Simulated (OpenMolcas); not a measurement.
# OH (SMILES [OH]): a chain of runs

Aim: the energy (UHF/3-21G), then a single-point energy (CASSCF(3,3)/3-21G), then the energy (CASPT2(3,3)/3-21G), then the energy (SC-NEVPT2(3,3)/3-21G), then the energy (MRCI(3,3)/3-21G) of OH. 

The results are computed with OpenMolcas 26.06.

## 1. The system as given

OH: 2 atoms, total charge 0, spin state doublet. SMILES: `[OH]`. The O1–H2 distance was set to 1.946 Å, away from the relaxed value.

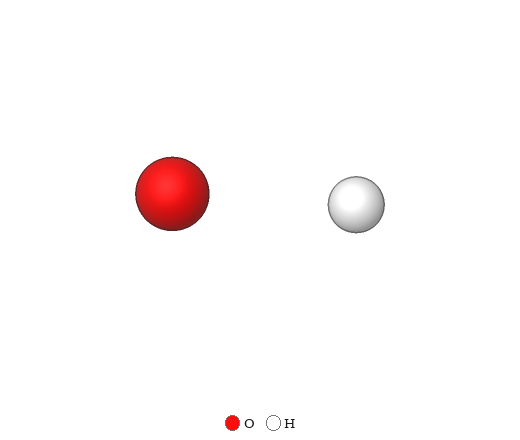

The structure, seen from a chosen angle (oxygen red, hydrogen white).

## 2. A single-point energy at UHF/3-21G (run 1)

Contents of step1.inp:

```
>>> EXPORT MOLCAS_PRINT=2
&gateway
baslib=$CurrDir
coord
2
angstrom
O        1.247604      -0.399438       0.643631
H       -0.415880       0.133150      -0.214550
basis=3-21G
group=NoSym
&seward
&scf
uhf
spin=2
scramble=0.25
prorbitals=1 1
```

The basis set 3-21G is read from a file made from the Basis Set Exchange's data (not shown).

Command:

```
$ export MOLCAS_MEM=1860
$ pymolcas step1.inp > step1.log
```

Standard output:

```text
--- Start Module: gateway ---
[...]
--- Stop Module: gateway /rc=_RC_ALL_IS_WELL_ ---
--- Start Module: seward ---
[...]
      Basis functions           11
--- Stop Module: seward /rc=_RC_ALL_IS_WELL_ ---
--- Start Module: scf ---
[...]
       Convergence after  21 Iterations
[...]
::    Total SCF energy                                -74.8927882697
[...]
      Total spin, S                                     0.8785182064
[...]
      Total electronic charge=    9.000000
      Total            charge=   -0.000000
[...]
      Dipole Moment (debye):
      Origin of the operator (angstrom)=    1.1490   -0.3679    0.5928
                   X= -1.2912E-01               Y=  4.1339E-02               Z= -6.6611E-02           Total=  1.5105E-01
      Quadrupole Moment (debye*angstrom):
[...]
--- Stop Module: scf /rc=_RC_ALL_IS_WELL_ ---
[...]
```

Wall time 1.9 s (1 thread of Arm Neoverse V1, shared host); peak memory 0.37 GiB.

## 3. The energy at CASSCF(3,3)/3-21G (run 2)

Contents of step2.inp:

```
&GATEWAY
BasLib
$CurrDir
Coord
2
angstrom
O        1.247604      -0.399438       0.643631
H       -0.415880       0.133150      -0.214550
Basis
3-21G
Group
NoSym
&SEWARD
&RASSCF
FileOrb
$CurrDir/step1.UnaOrb
Spin
2
Nactel
3 0 0
Inactive
3
Ras2
3
OrbListing
Nothing
OrbAppear
Compact
```

The basis set 3-21G is read from a file made from the Basis Set Exchange's data (not shown).

Command:

```
$ export MOLCAS_MEM=1860
$ pymolcas step2.inp > step2.log
```

Standard output:

```text
--- Start Module: gateway ---
[...]
--- Stop Module: gateway /rc=_RC_ALL_IS_WELL_ ---
--- Start Module: seward ---
[...]
      Basis functions           11
--- Stop Module: seward /rc=_RC_ALL_IS_WELL_ ---
--- Start Module: rasscf ---
[...]
      Number of active orbitals                  3
[...]
      Spin quantum number                      0.5
[...]
      Active orbitals                            3
[...]
      Number of CSFs                             8
[...]
      Number of root(s) required                 1
[...]
      Convergence after  7 iterations
[...]
      printout of CI-coefficients larger than  0.05 for root  1
      energy=     -74.903331
      conf/sym  111     Coeff  Weight
             1  2u0  -0.83314 0.69413
             4  udu  -0.28489 0.08116
             6  uud  -0.16448 0.02705
             8  0u2  -0.44458 0.19765
      Natural orbitals and occupation numbers for root  1
      sym 1:   1.496476   1.000000   0.503524
      ************************************************************************************************************************
      *                                                    Final results                                                     *
[...]
::    RASSCF root number  1 Total energy:    -74.90333131
[...]
      Total electronic charge=    9.000000
      Total            charge=   -0.000000
[...]
      Dipole Moment (debye):
      Origin of the operator (angstrom)=    1.1490   -0.3679    0.5928
                   X= -2.6282E-01               Y=  8.4145E-02               Z= -1.3559E-01           Total=  3.0747E-01
      Quadrupole Moment (debye*angstrom):
[...]
--- Stop Module: rasscf /rc=_RC_ALL_IS_WELL_ ---
[...]
```

Run time: 1.7 s. Hardware: 1 thread of Arm Neoverse V1, shared host; peak memory 0.37 GiB.

## 4. A single-point energy at CASPT2(3,3)/3-21G (run 3)

Contents of step3.inp:

```
* HO CASPT2
&GATEWAY
BasLib
$CurrDir
Coord
2
angstrom
O        1.247604      -0.399438       0.643631
H       -0.415880       0.133150      -0.214550
Basis
3-21G
Group
NoSym
&SEWARD
&RASSCF
FileOrb
$CurrDir/step2.RasOrb
Spin
2
Nactel
3 0 0
Inactive
3
Ras2
3
OrbListing
Nothing
OrbAppear
Compact
&CASPT2
Imaginary
0.1
Frozen
1
```

The basis set 3-21G is read from a file made from the Basis Set Exchange's data (not shown).

Command:

```
$ export MOLCAS_MEM=1860
$ pymolcas step3.inp > step3.log
```

Standard output:

```text
--- Start Module: gateway ---
[...]
--- Stop Module: gateway /rc=_RC_ALL_IS_WELL_ ---
[...]
      Basis functions           11
[...]
--- Start Module: rasscf ---
[...]
      Number of active orbitals                  3
[...]
      Spin quantum number                      0.5
[...]
      Active orbitals                            3
[...]
      Number of CSFs                             8
[...]
      Number of root(s) required                 1
[...]
      Convergence after  4 iterations
[...]
      printout of CI-coefficients larger than  0.05 for root  1
      energy=     -74.903331
      conf/sym  111     Coeff  Weight
             1  2u0  -0.83314 0.69413
             4  udu  -0.28489 0.08116
             6  uud  -0.16448 0.02705
             8  0u2  -0.44458 0.19765
      Natural orbitals and occupation numbers for root  1
      sym 1:   1.496477   1.000000   0.503523
      ************************************************************************************************************************
      *                                                    Final results                                                     *
[...]
::    RASSCF root number  1 Total energy:    -74.90333131
[...]
      Total electronic charge=    9.000000
      Total            charge=   -0.000000
[...]
      Dipole Moment (debye):
      Origin of the operator (angstrom)=    1.1490   -0.3679    0.5928
                   X= -2.6282E-01               Y=  8.4146E-02               Z= -1.3559E-01           Total=  3.0747E-01
      Quadrupole Moment (debye*angstrom):
[...]
--- Stop Module: rasscf /rc=_RC_ALL_IS_WELL_ ---
--- Start Module: caspt2 ---
[...]
 ###    WARNING: User changed nr of frozen orbitals.                         ###
 ###############################################################################
[...]
      E2 (Variational):          -0.0554118918
      Total energy:             -74.9587432051
[...]
      Reference weight:           0.98821
[...]
::    CASPT2 Root  1     Total energy:    -74.95874321
[...]
--- Stop Module: caspt2 /rc=_RC_ALL_IS_WELL_ ---
[...]
```

It took 1.7 s on 1 thread of Arm Neoverse V1, shared host; peak memory 0.37 GiB.

## 5. The energy at SC-NEVPT2(3,3)/3-21G (run 4)

Contents of step4.input:

```
* HO NEVPT2
>>> EXPORT MOLCAS_PRINT=2

&GATEWAY
 BasLib=$CurrDir
 Coord
 2
 angstrom
 O        1.247604      -0.399438       0.643631
 H       -0.415880       0.133150      -0.214550
 Basis=3-21G
 Group=NoSym

&SEWARD

&RASSCF
 FileOrb=$CurrDir/step2.RasOrb
 Spin=2
 Nactel=3 0 0
 Inactive=3
 Ras2=3
 OrbListing=Nothing
 OrbAppear=Compact

&CASPT2
 SC-NEVPT2
 Frozen=1
```

The basis set 3-21G is read from a file made from the Basis Set Exchange's data (not shown).

Command:

```
$ export MOLCAS_MEM=1860
$ pymolcas step4.input > step4.log
```

Standard output:

```text
--- Start Module: gateway ---
[...]
--- Stop Module: gateway /rc=_RC_ALL_IS_WELL_ ---
[...]
      Basis functions           11
[...]
--- Start Module: rasscf ---
[...]
      Number of active orbitals                  3
[...]
      Spin quantum number                      0.5
[...]
      Active orbitals                            3
[...]
      Number of CSFs                             8
[...]
      Number of root(s) required                 1
[...]
      Convergence after  4 iterations
[...]
      printout of CI-coefficients larger than  0.05 for root  1
      energy=     -74.903331
      conf/sym  111     Coeff  Weight
             1  2u0  -0.83314 0.69413
             4  udu  -0.28489 0.08116
             6  uud  -0.16448 0.02705
             8  0u2  -0.44458 0.19765
      Natural orbitals and occupation numbers for root  1
      sym 1:   1.496477   1.000000   0.503523
      ************************************************************************************************************************
      *                                                    Final results                                                     *
[...]
::    RASSCF root number  1 Total energy:    -74.90333131
[...]
      Total electronic charge=    9.000000
      Total            charge=   -0.000000
[...]
      Dipole Moment (debye):
      Origin of the operator (angstrom)=    1.1490   -0.3679    0.5928
                   X= -2.6282E-01               Y=  8.4146E-02               Z= -1.3559E-01           Total=  3.0747E-01
      Quadrupole Moment (debye*angstrom):
[...]
--- Stop Module: rasscf /rc=_RC_ALL_IS_WELL_ ---
--- Start Module: caspt2 ---
[...]
 ###    WARNING: User changed nr of frozen orbitals.                         ###
 ###############################################################################
[...]
      E2 (Variational):          -0.0530582740
[...]
      E2 (Variational):          -0.0530060141
      Total energy:             -74.9563373274
[...]
      Reference weight:           0.98939
[...]
::    SC-NEVPT2 Root  1     Total energy:    -74.95633733
[...]
--- Stop Module: caspt2 /rc=_RC_ALL_IS_WELL_ ---
[...]
```

Run time: 1.7 s. Hardware: 1 thread of Arm Neoverse V1, shared host; peak memory 0.37 GiB.

## 6. A single-point energy at MRCI(3,3)/3-21G (run 5)

Contents of step5.inp:

```
&GATEWAY
BasLib
$CurrDir
Coord
2
angstrom
O        1.247604      -0.399438       0.643631
H       -0.415880       0.133150      -0.214550
Basis
3-21G
Group
NoSym
&SEWARD
&RASSCF
FileOrb
$CurrDir/step2.RasOrb
Spin
2
Nactel
3 0 0
Inactive
3
Ras2
3
OrbListing
Nothing
OrbAppear
Compact
&MOTRA
LumOrb
Frozen
1
&GUGA
Electrons
7
Spin
2
Inactive
2
Active
3
CIAll
1
&MRCI
SDCI
```

The basis set 3-21G is read from a file made from the Basis Set Exchange's data (not shown).

Command:

```
$ export MOLCAS_MEM=1860
$ pymolcas step5.inp > step5.log
```

Standard output:

```text
--- Start Module: gateway ---
[...]
--- Stop Module: gateway /rc=_RC_ALL_IS_WELL_ ---
[...]
      Basis functions           11
[...]
      Number of active orbitals                  3
[...]
      Spin quantum number                      0.5
[...]
      Active orbitals                            3
[...]
      Number of CSFs                             8
[...]
      Number of root(s) required                 1
[...]
      Convergence after  4 iterations
[...]
      printout of CI-coefficients larger than  0.05 for root  1
      energy=     -74.903331
      conf/sym  111     Coeff  Weight
             1  2u0  -0.83314 0.69413
             4  udu  -0.28489 0.08116
             6  uud  -0.16448 0.02705
             8  0u2  -0.44458 0.19765
      Natural orbitals and occupation numbers for root  1
      sym 1:   1.496477   1.000000   0.503523
      ************************************************************************************************************************
      *                                                    Final results                                                     *
[...]
::    RASSCF root number  1 Total energy:    -74.90333131
[...]
      Dipole Moment (debye):
      Origin of the operator (angstrom)=    1.1490   -0.3679    0.5928
                   X= -2.6282E-01               Y=  8.4146E-02               Z= -1.3559E-01           Total=  3.0747E-01
      Quadrupole Moment (debye*angstrom):
[...]
      *** WARNING: Default frozen orbitals is overwritten by user input.
      *** Default values:   1
[...]
--- Start Module: guga ---
[...]
--- Stop Module: guga /rc=_RC_ALL_IS_WELL_ ---
--- Start Module: mrci ---
[...]
       (But an ACPF correction will be computed)
       USE THE DEFAULT ACPF G-VALUE GFAC=  0.28571428571428570
[...]
                      CI ENERGY:   -74.96302100
[...]
                ACPF CORRECTION:    -0.00059482
[...]
      Total electronic charge=    9.000000
      Total            charge=   -0.000000
[...]
     ACPF CORRECTION:     -0.00059482
[...]
  CI State   1     Total energy:    -74.96302100     QDav:     -0.00083608     QACPF:     -0.00059482
[...]
--- Stop Module: mrci /rc=_RC_ALL_IS_WELL_ ---
[...]
```

It took 1.8 s on 1 thread of Arm Neoverse V1, shared host; peak memory 0.37 GiB.

## 7. What came out

| quantity | value |
| --- | --- |
| run 1, UHF/3-21G: total energy | -74.89279 Eh |
| run 1, UHF/3-21G: dipole moment | 0.15 D |
| run 1, UHF/3-21G: HOMO energy (highest over α and β) | -13.42 eV |
| run 1, UHF/3-21G: LUMO energy (lowest over α and β) | 3.38 eV |
| run 1, UHF/3-21G: ⟨S²⟩ | 1.650 |
| run 2, CASSCF(3,3)/3-21G: total energy | -74.90333 Eh |
| run 2, CASSCF(3,3)/3-21G: dipole moment (CASSCF density) | 0.31 D |
| run 3, CASPT2(3,3)/3-21G: total energy | -74.95874 Eh |
| run 3, CASPT2(3,3)/3-21G: dipole moment (CASSCF density) | 0.31 D |
| run 4, SC-NEVPT2(3,3)/3-21G: total energy | -74.95634 Eh |
| run 4, SC-NEVPT2(3,3)/3-21G: dipole moment (CASSCF density) | 0.31 D |
| run 5, MRCI(3,3)/3-21G: total energy | -74.96302 Eh |
| run 5, MRCI(3,3)/3-21G: dipole moment (CASSCF density) | 0.31 D |

In words: ⟨S²⟩ (run 1, UHF/3-21G) is 1.65 where a pure doublet has 0.75: the reference is spin-contaminated.
